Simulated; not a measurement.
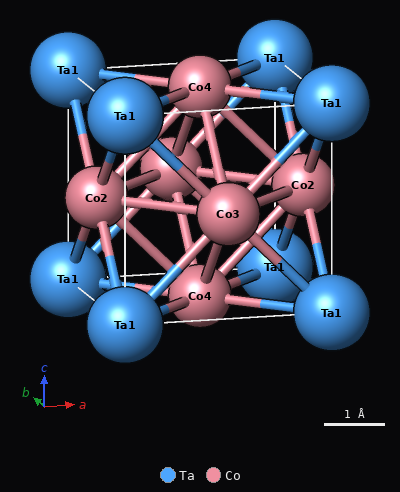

Fig. 1: The structure as given in the input (ball-and-stick view of the cell of the calculation, seen slightly off an axis; atoms are numbered from 1 in the order of the input). An atom can appear more than once, as a periodic image.

## Single-point calculation, with input and output: TaCo3 (part 1 of 2)

System: TaCo3 (Pm-3m, 4 atoms in the cell).
Method: DFT, PBE, plane waves, PAW, spin-polarised.

Figures and captions count atoms from 1; the log counts them from 0 in places.

**Input file**
```yaml
crystal:
  lattice:
    - [3.6356829659, 0.0, 0.0]
    - [0.0, 3.6356829659, 0.0]
    - [0.0, 0.0, 3.6356829659]
  atoms:
    - { symbol: Ta, position: [0.0, 0.0, 0.0] }
    - { symbol: Co, position: [0.0, 0.5, 0.5], spin: 2.0 }
    - { symbol: Co, position: [0.5, 0.0, 0.5], spin: 2.0 }
    - { symbol: Co, position: [0.5, 0.5, 0.0], spin: 2.0 }
magnetization:
  spin_polarized: true
kpoints:
  mp_grid: { grid: [10, 10, 10] }
scf:
  occupations: { method: fermi_dirac, width: 0.05 }
hamiltonian:
  xc: pbe
  pseudopotentials: { kind: paw }
output:
  forces: true
  stress: true
  eigenvalues: true
  populations: true
```

Launch command:
```bash
dft run input.yaml --threads 2 --pin off --max-ram 6144MiB --backend cpu --events-out ev --progress --plain --runs-dir out
```

**What the program printed**
```
Engine: dft, aarch64-unknown-linux-gnu
Pseudopotentials: kind: paw
Pseudopotential: Ta, paw, valence charge 13, recommended cutoff 420 eV (normal), Ta.paw
Pseudopotential: Co, paw, valence charge 17, recommended cutoff 420 eV (normal), Co.paw
Functional definition: PBE
  parameter kappa = 0.804
  parameter beta = 0.06672455060314922
  exchange = pbe_x(kappa = kappa, mu = beta*pi^2/3)
  correlation = pbe_c(beta = beta)
Crystal: 4 atoms, lattice volume = 48.057 Å³
Basis set: ecut = 420 eV, 925 PW (Γ), exchange–correlation on 50×50×50 points (8 copies of the dense FFT grid, shifted against one another)
Bands: 42, of which v1, the nominal top of the filled ones, is band 32 counted from 1 (31 counted from 0)
Symmetry: 48 space group operations
Space group: Pm-3m (ITA 221), of the structure as read, at distance tolerance 3.6e-5 Å
Magnetic group: BNS 221.92 (UNI 1594), of the structure as read, at distance tolerance 3.6e-5 Å
k-points: 56 of 1000
Non-local potential: Ta, projectors of the file, l = 0: 3, l = 1: 2, l = 2: 2, l = 3: 1
Non-local potential: Co, projectors of the file, l = 0: 3, l = 1: 2, l = 2: 3, l = 3: 1
PAW form: soft (Blöchl's): semilocal exchange-correlation on the pseudo side does not see the compensation charge
PAW one-centre angular grid: Ta, 590 points (default); XC on 64 Gauss nodes
PAW one-centre angular grid: Co, 590 points (default); XC on 64 Gauss nodes
Initial density: superposition of atomic densities (chi_scale 0.1, normalization cell)
Starting moments: Σ|m| = 6 μB on 3 of 4 sites
Initial wavefunctions: pseudopotential atomic-orbital guess
Functional: x = pbe(κ = 0.804, μ = 0.2195149727645171), c = pbe(β = 0.06672455060314922)
SCF iter   1: F=—  HF=-25311.055097 eV  |F-HF|=—  |Δ(HF+E_count)|=         —  Δρ=1.98e-1 (↑1.98e-1 ↓8.98e-2)  dr2=4.32e0  dr2_m=8.63e0  M=1.697 μB ∫|m|=2.359 μB  β_m=0.30  ethr=3.10e-3  ⟨swp⟩=5.6  Hψ=15222  notcnv=0  defer=1
Mixer restart at iter 1: flushing history
preconditioner: auto → Kerker (q_TF=auto, 2.862 Å⁻¹)  [metal: Δε(μ)=0.010 eV  Ē_g=6.780 eV  σ=0.050 eV  W_gap=0.05  n_scr=18 (ndim 8)  ℏωp=30.3 eV  f_vac=0.000  D(μ)=4.06/eV (n_scr^D=56)]
spin=Collinear: Kerker preconditioning applied to the charge; magnetization (m = ρ↑ − ρ↓) channel mixes plain (no charge-response kernel on spin).
SCF iter   2: F=—  HF=-25308.974297 eV  |F-HF|=—  |Δ(HF+E_count)|=    2.08e0  Δρ=9.16e-2 (↑9.00e-2 ↓9.16e-2)  dr2=7.95e-1  dr2_m=3.46e0  M=1.873 μB ∫|m|=2.594 μB  β_m=0.47  ethr=3.10e-3  ⟨swp⟩=2.0  Hψ=7819  notcnv=0  defer=240
SCF iter   3: F=—  HF=-25311.238234 eV  |F-HF|=—  |Δ(HF+E_count)|=         —  Δρ=5.08e-2 (↑5.08e-2 ↓4.46e-2)  dr2=3.98e-1  dr2_m=9.38e-1  M=1.585 μB ∫|m|=2.335 μB  β_m=0.47  ethr=1.24e-3  ⟨swp⟩=3.3  Hψ=8424  notcnv=0  defer=241
Mixer restart at iter 3: flushing history
SCF iter   4: F=—  HF=-25311.412178 eV  |F-HF|=—  |Δ(HF+E_count)|=   1.74e-1  Δρ=3.90e-2 (↑1.60e-2 ↓3.90e-2)  dr2=6.41e-1  dr2_m=2.85e-1  M=1.570 μB ∫|m|=2.318 μB  β_m=0.73  ethr=6.23e-4  ⟨swp⟩=2.4  Hψ=7166  notcnv=0  defer=249
SCF iter   5: F=—  HF=-25311.737977 eV  |F-HF|=—  |Δ(HF+E_count)|=   3.26e-1  Δρ=3.08e-2 (↑3.08e-2 ↓1.46e-2)  dr2=9.40e-2  dr2_m=2.03e-1  M=1.259 μB ∫|m|=1.945 μB  β_m=0.87  ethr=6.23e-4  ⟨swp⟩=2.8  Hψ=7870  notcnv=0  defer=249
SCF iter   6: F=—  HF=-25311.628935 eV  |F-HF|=—  |Δ(HF+E_count)|=   1.09e-1  Δρ=2.42e-2 (↑2.42e-2 ↓8.80e-3)  dr2=9.15e-2  dr2_m=1.15e-1  M=0.835 μB ∫|m|=1.388 μB  β_m=0.93  ethr=1.47e-4  ⟨swp⟩=2.6  Hψ=8507  notcnv=0  defer=247
SCF iter   7: F=—  HF=-25311.675553 eV  |F-HF|=—  |Δ(HF+E_count)|=   4.66e-2  Δρ=3.39e-2 (↑3.39e-2 ↓5.68e-3)  dr2=3.22e-1  dr2_m=1.58e-1  M=0.598 μB ∫|m|=1.052 μB  β_m=0.53  ethr=1.43e-4  ⟨swp⟩=2.0  Hψ=6212  notcnv=0  defer=247
SCF iter   8: F=—  HF=-25311.651001 eV  |F-HF|=—  |Δ(HF+E_count)|=   2.46e-2  Δρ=1.19e-2 (↑1.19e-2 ↓1.12e-2)  dr2=2.84e-3  dr2_m=5.73e-2  M=0.461 μB ∫|m|=0.835 μB  β_m=0.98  ethr=1.43e-4  ⟨swp⟩=2.2  Hψ=7219  notcnv=0  defer=247
SCF iter   9: F=-25311.676763 eV  HF=-25311.677081 eV  |F-HF|=3.18e-4  |Δ(HF+E_count)|=   2.61e-2  Δρ=4.67e-3 (↑4.31e-3 ↓4.67e-3)  dr2=1.60e-4  dr2_m=8.79e-3  M=0.199 μB ∫|m|=0.384 μB  β_m=0.85  ethr=4.44e-6  ⟨swp⟩=2.1  Hψ=10079  notcnv=0  defer=250
SCF iter  10: F=-25311.678417 eV  HF=-25311.678322 eV  |F-HF|=9.52e-5  |Δ(HF+E_count)|=   1.24e-3  Δρ=1.24e-3 (↑9.55e-4 ↓1.24e-3)  dr2=1.02e-4  dr2_m=4.24e-4  M=0.074 μB ∫|m|=0.145 μB  β_m=0.92  ethr=2.50e-7  ⟨swp⟩=3.0  Hψ=10164  notcnv=0  defer=250
SCF iter  11: F=-25311.678595 eV  HF=-25311.678703 eV  |F-HF|=1.08e-4  |Δ(HF+E_count)|=   3.81e-4  Δρ=1.33e-3 (↑1.33e-3 ↓7.40e-4)  dr2=1.56e-4  dr2_m=4.65e-4  M=0.025 μB ∫|m|=0.044 μB  β_m=0.96  ethr=1.60e-7  ⟨swp⟩=2.2  Hψ=8350  notcnv=0  defer=250
SCF iter  12: F=-25311.678701 eV  HF=-25311.678702 eV  |F-HF|=1.48e-6  |Δ(HF+E_count)|=   2.88e-7  Δρ=2.67e-4 (↑2.67e-4 ↓2.45e-4)  dr2=3.12e-6  dr2_m=2.60e-5  M=-0.006 μB ∫|m|=0.011 μB  β_m=0.97  ethr=1.60e-7  ⟨swp⟩=2.1  Hψ=7205  notcnv=0  defer=250
SCF iter  13: F=-25311.678703 eV  HF=-25311.678703 eV  |F-HF|=8.17e-7  |Δ(HF+E_count)|=   1.01e-6  Δρ=1.60e-4 (↑1.60e-4 ↓1.56e-4)  dr2=1.51e-7  dr2_m=1.09e-5  M=-0.004 μB ∫|m|=0.007 μB  β_m=0.98  ethr=4.87e-9  ⟨swp⟩=1.6  Hψ=5595  notcnv=0  defer=250
SCF iter  14: F=-25311.678703 eV  HF=-25311.678703 eV  |F-HF|=3.95e-7  |Δ(HF+E_count)|=   1.15e-7  Δρ=4.91e-5 (↑4.91e-5 ↓1.51e-5)  dr2=4.57e-7  dr2_m=4.46e-7  M=0.001 μB ∫|m|=0.002 μB  β_m=0.96  ethr=2.37e-10  ⟨swp⟩=3.0  Hψ=9991  notcnv=0  defer=250
SCF iter  15: F=-25311.678703 eV  HF=-25311.678703 eV  |F-HF|=4.16e-9  |Δ(HF+E_count)|=   7.08e-9  Δρ=6.50e-6 (↑3.53e-6 ↓6.50e-6)  dr2=5.49e-9  dr2_m=1.05e-8  M=0.000 μB ∫|m|=0.000 μB  β_m=0.98  ethr=2.37e-10  ⟨swp⟩=2.0  Hψ=6896  notcnv=0  defer=250
SCF iter  16: F=-25311.678703 eV  HF=-25311.678703 eV  |F-HF|=3.53e-10  |Δ(HF+E_count)|=  1.67e-10  Δρ=8.85e-7 (↑5.10e-7 ↓8.85e-7)  dr2=7.69e-10  dr2_m=8.12e-11  M=0.000 μB ∫|m|=0.000 μB  β_m=0.99  ethr=8.58e-12  ⟨swp⟩=2.0  Hψ=6771  notcnv=0  defer=250
SCF iter  17: F=-25311.678703 eV  HF=-25311.678703 eV  |F-HF|=7.64e-11  |Δ(HF+E_count)|=  1.13e-10  Δρ=3.02e-7 (↑3.02e-7 ↓2.38e-7)  dr2=1.11e-10  dr2_m=7.24e-13  M=0.000 μB ∫|m|=0.000 μB  ethr=1.20e-12  ⟨swp⟩=7.1  Hψ=14673  notcnv=0
SCF 1 converged in 17 iterations: F = -25311.678703 eV  dr2 = 1.11e-10
  greatest PAW one-centre occupation: 1.000 electrons in one spin orbital (limit 2), on the Co atom at site 3 (counted from 0), in its partial waves of l = 0
Starting moments: Σ|m| = 12 μB on 4 of 4 sites
```

Time and hardware: the run behind this (4 atoms in its input) needed 45 s of wall time on 2 threads of Arm Neoverse V1, with a peak memory of 0.51 GiB. The host was shared, and the program was a development build.
